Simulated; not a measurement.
**Run report: GeSiH4Cl, geometry relaxation**

GeSiH4Cl, multiplicity 2, computed with B3LYP/def2-SVP, UKS.

Figures and captions count atoms from 1; the log counts them from 0 in places.

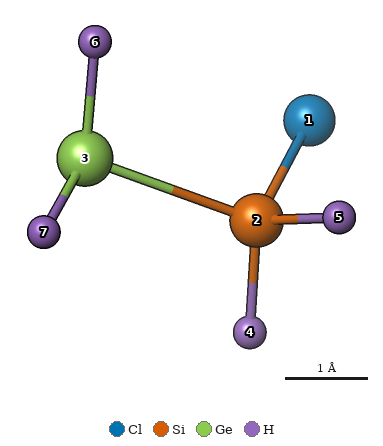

*The starting structure (ball-and-stick view, seen at a tilt; atoms are numbered from 1 in the order of the input). Sticks mark near contacts.*

Bond lengths as drawn: Cl–Si 2.06 Å, Ge–H 1.54 Å, Ge–Si 2.38 Å and H–Si 1.48 Å.

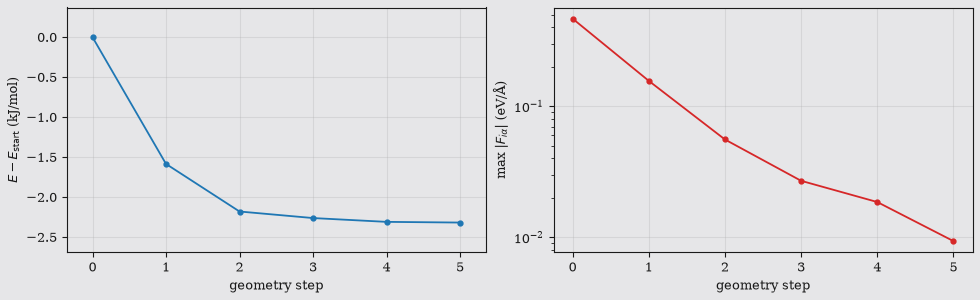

*Progress of the relaxation, step by step (the first geometry is step 0 here and step 1 in the log).*

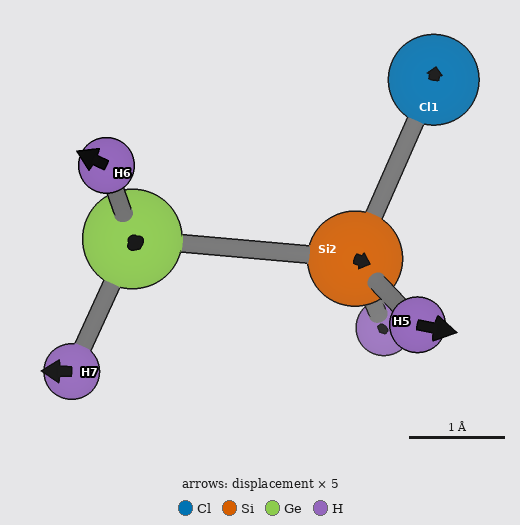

*The starting structure with the displacements as black arrows, magnified 5 times (ball-and-stick view, seen at a tilt). The two geometries are laid on each other by the best rigid fit.*

After 5 geometry steps the energy has fallen by 2.32 kJ/mol. Largest force component: 0.47 eV/Å at the start, 0.0094 eV/Å at the end. The largest move after the best rigid fit is that of H5, 0.088 Å. Largest moves by element: H 0.088 Å, Ge 0.039 Å, Si 0.037 Å, Cl 0.030 Å. Among the contacts that change: Cl1–Si2 2.062 → 2.089 Å, Si2–Ge3 2.377 → 2.396 Å, Ge3–H6 1.536 → 1.549 Å, Si2–H4 1.484 → 1.489 Å. Among the angles that change: Si2–Ge3–H6 110.0° → 113.1°. (Atoms are counted from 1 in the order of the input.)

The input and output of the run follow.

## Input file
```yaml
crystal:
  periodic: [false, false, false]
  atoms:
    - {symbol: Cl, position_ang: [-2.290300, 1.217200, -0.310600]}
    - {symbol: Si, position_ang: [-0.414100, 0.602600, -0.906900]}
    - {symbol: Ge, position_ang: [0.581500, -0.662200, 0.842700]}
    - {symbol: H, position_ang: [-0.573600, -0.206400, -2.140800]}
    - {symbol: H, position_ang: [0.380700, 1.815700, -1.222200]}
    - {symbol: H, position_ang: [0.711200, 0.201700, 2.106100]}
    - {symbol: H, position_ang: [1.981500, -1.135500, 0.415600]}
basis:
  gaussian:
    orbitals: def2-SVP
magnetization:
  spin_polarized: true
  initial_magnetization: 1
hamiltonian:
  xc: {name: B3LYP}
relax: {}
```

Launch command:
```bash
dft run input.yaml --threads 1 --pin off --max-ram 3480MiB --events-out events.jsonl --progress --plain --runs-dir runs
```

## Output
```
The last accepted step is kept in runs//last_step.txt (removed where the run ends without a failure and the disk answers)
Functional definition: B3LYP
  name "B3LYP"
  parameter a0 = 0.2
  parameter ax = 0.72
  parameter ac = 0.81
  exchange = (1 - a0 - ax)*slater_x + ax*b88_x + a0*exact_x
  correlation = (1 - ac)*vwn_rpa_c + ac*lyp_c
910 factors; integrals over basis functions are off by at most 2.8e-4 eV
mean field evaluation 1: about -76971.8402 eV, gradient 1.2e1 eV
mean field evaluation 2: about -76972.1598 eV, gradient 1.0e1 eV
mean field evaluation 4: about -76972.4249 eV, gradient 2.2e-1 eV
mean field evaluation 8: about -76972.4262 eV, gradient 3.0e-2 eV
mean field evaluation 16: about -76972.4262 eV, gradient 7.2e-5 eV
mean field -76972.42617861 eV, -2828.6844882796 hartree, gradient 7.2e-5 eV, S^2 0.751666; 0 other end points of the search recorded, 0 dependent functions left out
the calculation of the forces begins
reference -76972.42642762 eV, -2828.6844974303 hartree; 34, 33 occupied and 54, 55 virtual orbitals, 910 factors
relax step   1: F+E_penalty+E_count = -76972.42617861 eV  Δ(F+E_penalty+E_count) = +0.000e0 eV  max|allowed force component| = 4.663e-1 eV/Å  Δτ_max = 0.0000 Å  (27 SCF iters, accepted)
these checks for a lower state are left out or cut short: starts, cluster_reference, orbital_swaps, neighbouring_geometries, increment
910 factors; integrals over basis functions are off by at most 3.1e-4 eV
mean field -76972.44260780 eV, -2828.6850920410 hartree, gradient 3.6e-5 eV, S^2 0.751760; 0 other end points of the search recorded, 0 dependent functions left out
the calculation of the forces begins
reference -76972.44285821 eV, -2828.6851012436 hartree; 34, 33 occupied and 54, 55 virtual orbitals, 910 factors
relax step   2: F+E_penalty+E_count = -76972.44260780 eV  Δ(F+E_penalty+E_count) = -1.643e-2 eV  max|allowed force component| = 1.564e-1 eV/Å  Δτ_max = 0.0679 Å  (28 SCF iters, accepted)
these checks for a lower state are left out or cut short: starts, cluster_reference, orbital_swaps, neighbouring_geometries, increment
910 factors; integrals over basis functions are off by at most 3.1e-4 eV
mean field -76972.44877345 eV, -2828.6853186244 hartree, gradient 2.7e-5 eV, S^2 0.751716; 0 other end points of the search recorded, 0 dependent functions left out
the calculation of the forces begins
reference -76972.44902352 eV, -2828.6853278145 hartree; 34, 33 occupied and 54, 55 virtual orbitals, 910 factors
relax step   3: F+E_penalty+E_count = -76972.44877345 eV  Δ(F+E_penalty+E_count) = -6.166e-3 eV  max|allowed force component| = 5.586e-2 eV/Å  Δτ_max = 0.0255 Å  (27 SCF iters, accepted)
these checks for a lower state are left out or cut short: starts, cluster_reference, orbital_swaps, neighbouring_geometries, increment
910 factors; integrals over basis functions are off by at most 3.1e-4 eV
mean field evaluation 32: about -76972.4496 eV, gradient 2.5e-5 eV
mean field -76972.44962160 eV, -2828.6853497936 hartree, gradient 2.5e-5 eV, S^2 0.751713; 0 other end points of the search recorded, 0 dependent functions left out
the calculation of the forces begins
reference -76972.44987166 eV, -2828.6853589832 hartree; 34, 33 occupied and 54, 55 virtual orbitals, 910 factors
relax step   4: F+E_penalty+E_count = -76972.44962160 eV  Δ(F+E_penalty+E_count) = -8.482e-4 eV  max|allowed force component| = 2.704e-2 eV/Å  Δτ_max = 0.0175 Å  (25 SCF iters, accepted)
these checks for a lower state are left out or cut short: starts, cluster_reference, orbital_swaps, neighbouring_geometries, increment
910 factors; integrals over basis functions are off by at most 3.1e-4 eV
mean field -76972.45011595 eV, -2828.6853679605 hartree, gradient 9.8e-6 eV, S^2 0.751722; 0 other end points of the search recorded, 0 dependent functions left out
the calculation of the forces begins
reference -76972.45036597 eV, -2828.6853771487 hartree; 34, 33 occupied and 54, 55 virtual orbitals, 910 factors
relax step   5: F+E_penalty+E_count = -76972.45011595 eV  Δ(F+E_penalty+E_count) = -4.943e-4 eV  max|allowed force component| = 1.862e-2 eV/Å  Δτ_max = 0.0197 Å  (26 SCF iters, accepted)
these checks for a lower state are left out or cut short: starts, cluster_reference, orbital_swaps, neighbouring_geometries, increment
910 factors; integrals over basis functions are off by at most 3.1e-4 eV
mean field -76972.45020574 eV, -2828.6853712603 hartree, gradient 7.5e-6 eV, S^2 0.751732; 0 other end points of the search recorded, 0 dependent functions left out
the calculation of the forces begins
reference -76972.45045567 eV, -2828.6853804452 hartree; 34, 33 occupied and 54, 55 virtual orbitals, 910 factors
relax step   6: F+E_penalty+E_count = -76972.45020574 eV  Δ(F+E_penalty+E_count) = -8.979e-5 eV  max|allowed force component| = 9.380e-3 eV/Å  Δτ_max = 0.0072 Å  (25 SCF iters, accepted)
910 factors; integrals over basis functions are off by at most 3.1e-4 eV
mean field -76972.45020574 eV, -2828.6853712603 hartree, gradient 7.5e-6 eV, S^2 0.751732; 1 other end points of the search recorded, 0 dependent functions left out
the calculation of the forces begins
reference -76972.45045567 eV, -2828.6853804452 hartree; 34, 33 occupied and 54, 55 virtual orbitals, 910 factors
Total energy: -76972.45045567 eV, -2828.6853804452 hartree
Atom 0 at    -2.311865     1.227776    -0.292751 Å, force    -0.000113    -0.000078     0.001761 eV/Å
Atom 1 at    -0.415164     0.629522    -0.931508 Å, force    -0.002877     0.000093     0.003730 eV/Å
Atom 2 at     0.604724    -0.632489     0.831303 Å, force    -0.002414    -0.001087    -0.009380 eV/Å
Atom 3 at    -0.565519    -0.219765    -2.145024 Å, force     0.002447    -0.004794     0.001061 eV/Å
Atom 4 at     0.349947     1.858426    -1.293399 Å, force     0.003551     0.003000     0.000058 eV/Å
Atom 5 at     0.709824     0.154461     2.161166 Å, force    -0.000935     0.003013     0.003618 eV/Å
Atom 6 at     2.004953    -1.184831     0.454113 Å, force     0.000341    -0.000146    -0.000848 eV/Å
Dipole moment:     0.245383    -0.082931    -0.069130 e Å
```

## Trajectory as extended XYZ (Å, eV, eV/Å), 6 frames, from step=1 to step=6
```
7
Properties=species:S:1:pos:R:3:forces:R:3 step=1 energy=-76972.42618
Cl   -2.2903    1.2172   -0.3106   -0.4663   0.1698   0.1699
Si   -0.4141    0.6026   -0.9069    0.1333  -0.1303  -0.2051
Ge    0.5815   -0.6622    0.8427   -0.0780   0.0002  -0.1000
H    -0.5736   -0.2064   -2.1408    0.0523  -0.0715  -0.0795
H     0.3807    1.8157   -1.2222    0.1093   0.1217  -0.0453
H     0.7112    0.2017    2.1061    0.0197   0.0621   0.2611
H     1.9815   -1.1355    0.4156    0.2297  -0.1521  -0.0010
7
Properties=species:S:1:pos:R:3:forces:R:3 step=2 energy=-76972.44261
Cl   -2.3417    1.2483   -0.3175    0.0802  -0.0601  -0.0153
Si   -0.4458    0.6151   -0.9275    0.1564   0.0291   0.0422
Ge    0.6121   -0.6340    0.8292   -0.0715  -0.0484   0.0607
H    -0.5662   -0.2110   -2.1601   -0.0587  -0.0191   0.0248
H     0.3690    1.8232   -1.2443   -0.0546   0.0657  -0.0443
H     0.7315    0.1694    2.1503   -0.0136   0.0016  -0.0246
H     2.0181   -1.1780    0.4538   -0.0383   0.0312  -0.0435
7
Properties=species:S:1:pos:R:3:forces:R:3 step=3 energy=-76972.44877
Cl   -2.3223    1.2346   -0.3080   -0.0078  -0.0089   0.0066
Si   -0.4266    0.6174   -0.9265    0.0559   0.0177   0.0110
Ge    0.6003   -0.6417    0.8376   -0.0081   0.0135  -0.0137
H    -0.5666   -0.2153   -2.1526   -0.0085  -0.0127   0.0113
H     0.3648    1.8383   -1.2595   -0.0178   0.0117  -0.0198
H     0.7223    0.1711    2.1521   -0.0054  -0.0138  -0.0017
H     2.0051   -1.1714    0.4408   -0.0083  -0.0075   0.0063
7
Properties=species:S:1:pos:R:3:forces:R:3 step=4 energy=-76972.44962
Cl   -2.3188    1.2309   -0.3038    0.0006  -0.0039   0.0041
Si   -0.4206    0.6227   -0.9274    0.0149   0.0119   0.0036
Ge    0.5994   -0.6406    0.8368    0.0126   0.0270  -0.0149
H    -0.5650   -0.2185   -2.1475    0.0011  -0.0033   0.0062
H     0.3592    1.8485   -1.2725   -0.0123  -0.0073  -0.0065
H     0.7194    0.1660    2.1555   -0.0053  -0.0163  -0.0032
H     2.0032   -1.1759    0.4428   -0.0116  -0.0081   0.0107
7
Properties=species:S:1:pos:R:3:forces:R:3 step=5 energy=-76972.45012
Cl   -2.3154    1.2273   -0.2974    0.0095  -0.0014  -0.0022
Si   -0.4160    0.6290   -0.9299   -0.0072   0.0044   0.0035
Ge    0.6011   -0.6351    0.8339    0.0186   0.0176  -0.0054
H    -0.5625   -0.2211   -2.1438    0.0024   0.0030   0.0027
H     0.3520    1.8584   -1.2879   -0.0068  -0.0118   0.0025
H     0.7158    0.1584    2.1606   -0.0048  -0.0098  -0.0079
H     2.0018   -1.1838    0.4485   -0.0117  -0.0020   0.0067
7
Properties=species:S:1:pos:R:3:forces:R:3 step=6 energy=-76972.45021
Cl   -2.3119    1.2278   -0.2928   -0.0001  -0.0001   0.0018
Si   -0.4152    0.6295   -0.9315   -0.0029   0.0001   0.0037
Ge    0.6047   -0.6325    0.8313   -0.0024  -0.0011  -0.0094
H    -0.5655   -0.2198   -2.1450    0.0024  -0.0048   0.0011
H     0.3499    1.8584   -1.2934    0.0036   0.0030   0.0001
H     0.7098    0.1545    2.1612   -0.0009   0.0030   0.0036
H     2.0050   -1.1848    0.4541    0.0003  -0.0001  -0.0008
```

## Summary

- outcome: converged
- total energy: −2828.685380 hartree
- basis functions: 88
- largest force: 0.010 eV/Å
- ⟨S²⟩: 0.752
- SCF solution under orbital rotations: stable
- dipole moment: 1.29 D
- hardware: 1 thread of Arm Neoverse V2, 112 GiB of memory available, shared host
- wall time: 35 s
- peak memory: 0.26 GiB
